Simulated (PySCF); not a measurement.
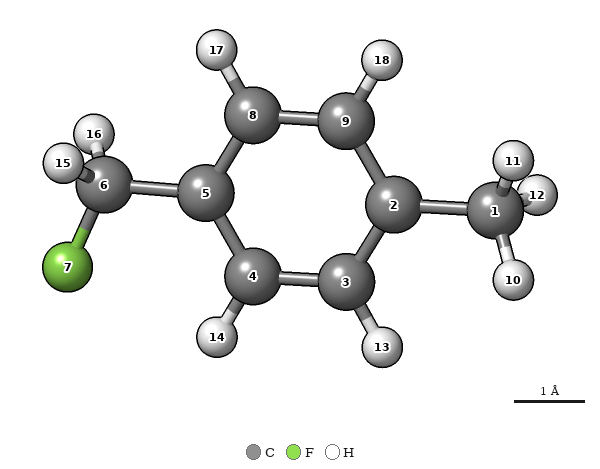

**Figure 1.** The input geometry (ball-and-stick view, seen at a tilt; atoms are numbered from 1 in the order of the input). Bond lengths as drawn: C–C 1.38 to 1.50 Å, C–F 1.37 Å and C–H 1.08 to 1.10 Å.

# Excited-state calculation, with input and output: C8H9F

C8H9F, SMILES Cc1ccc(CF)cc1, computed with TDDFT PBE0/def2-SVPD, vertical, gas phase, core orbitals frozen in the response (PySCF 2.14.0).

Some settings of this run were made unusual or wrong on purpose. The geometry comes from this level: GFN2-xTB.

Input:
```
{"job": {"kind": "uv", "xc": "PBE0", "basis": "def2-SVPD", "nstates": 12, "ntriplets": 2, "tda": false, "grid": 0, "scf": {"max_cycle": 84}}, "charge": 0, "multiplicity": 1}
C      2.881282     0.141393     0.376588
C      1.396183     0.059701     0.193507
C      0.845661    -0.719109    -0.814948
C     -0.524133    -0.781726    -1.000051
C     -1.374249    -0.062317    -0.174358
C     -2.867938    -0.109575    -0.343218
F     -3.248111    -0.931675    -1.373160
C     -0.831302     0.722345     0.836024
C      0.537113     0.781492     1.015005
H      3.362643    -0.781275     0.060726
H      3.134948     0.335188     1.416194
H      3.287021     0.955259    -0.225536
H      1.495583    -1.285503    -1.466424
H     -0.937260    -1.392196    -1.788678
H     -3.355336    -0.495040     0.561235
H     -3.270063     0.885433    -0.572083
H     -1.486850     1.287704     1.483387
H      0.946047     1.396219     1.804133
```

The first line tells a small driver script what to run in PySCF; the rest is the geometry in Å.

Run on 1 CPU thread, shared host.

Run as:
```bash
OMP_NUM_THREADS=1 python <driver script> task.json out
```

The program's output:
```
final grid: 15360 points
cycle   1  E = -409.2483819953  dE =  1.337e+00  |g| = 5.061e-01  |ddm| = 1.495e+01
cycle   2  E = -409.2230257412  dE =  2.536e-02  |g| = 6.507e-01  |ddm| = 4.106e+00
cycle   3  E = -409.3054797218  dE = -8.245e-02  |g| = 8.567e-02  |ddm| = 1.567e+00
cycle   4  E = -409.3066982541  dE = -1.219e-03  |g| = 4.048e-02  |ddm| = 3.593e-01
cycle   5  E = -409.3070852239  dE = -3.870e-04  |g| = 1.330e-02  |ddm| = 1.412e-01
cycle   6  E = -409.3071300507  dE = -4.483e-05  |g| = 3.435e-03  |ddm| = 5.378e-02
cycle   7  E = -409.3071329767  dE = -2.926e-06  |g| = 6.211e-04  |ddm| = 1.182e-02
cycle   8  E = -409.3071330627  dE = -8.601e-08  |g| = 1.490e-04  |ddm| = 2.279e-03
cycle   9  E = -409.3071330667  dE = -3.917e-09  |g| = 8.509e-05  |ddm| = 8.045e-04
cycle  10  E = -409.3071330687  dE = -2.019e-09  |g| = 1.446e-05  |ddm| = 3.234e-04
cycle  11  E = -409.3071330687  dE = -5.309e-11  |g| = 3.533e-06  |ddm| = 7.301e-05
converged SCF energy = -409.3071330687

Static polarisability (au): isotropic 92.572, principal 59.702 95.271 122.742

Singlet excitations
state   eV       nm        f      main configurations
  1   5.3405    232.2   0.00688   H->L 0.55, H-1->L+1 0.24, H->L+1 0.12
  2   5.9866    207.1   0.07297   H->L+1 0.52, H-1->L 0.26, H->L 0.18
  3   6.6399    186.7   0.00013   H->L+2 0.98
  4   6.9002    179.7   0.43242   H-1->L+1 0.39, H-1->L 0.23, H->L+1 0.19
  5   6.9540    178.3   0.73384   H-1->L 0.40, H-1->L+1 0.32, H->L+1 0.15
  6   7.0134    176.8   0.00289   H->L+3 0.98
  7   7.1111    174.4   0.00077   H-1->L+2 0.96
  8   7.2961    169.9   0.00171   H->L+4 0.97
  9   7.5566    164.1   0.00504   H-1->L+3 0.92
 10   7.6499    162.1   0.00054   H->L+5 0.94
 11   7.6788    161.5   0.00930   H-3->L 0.73, H-2->L 0.19
 12   7.7043    160.9   0.00117   H-2->L 0.69, H-3->L 0.17

Triplet excitations (Tamm-Dancoff, eV): 4.0400 4.5706
```

What the run reported:

| quantity | value |
| --- | --- |
| outcome | converged |
| total energy | −409.307133 hartree |
| HOMO | −6.91 eV |
| LUMO | −0.34 eV |
| dipole moment | 1.86 D |
| mean polarisability | 92.57 a.u. |
| lowest singlet excitation | 5.34 eV |
| wall time | 48 s |
| peak memory | 1.1 GiB |

What went wrong:

Some settings of this run were drawn to be unusual or wrong; see grid = 0. It converged; results that depend on the unusual settings are not reference values.

Hardware used: one thread of Arm Neoverse V1. The machine was shared with other jobs.
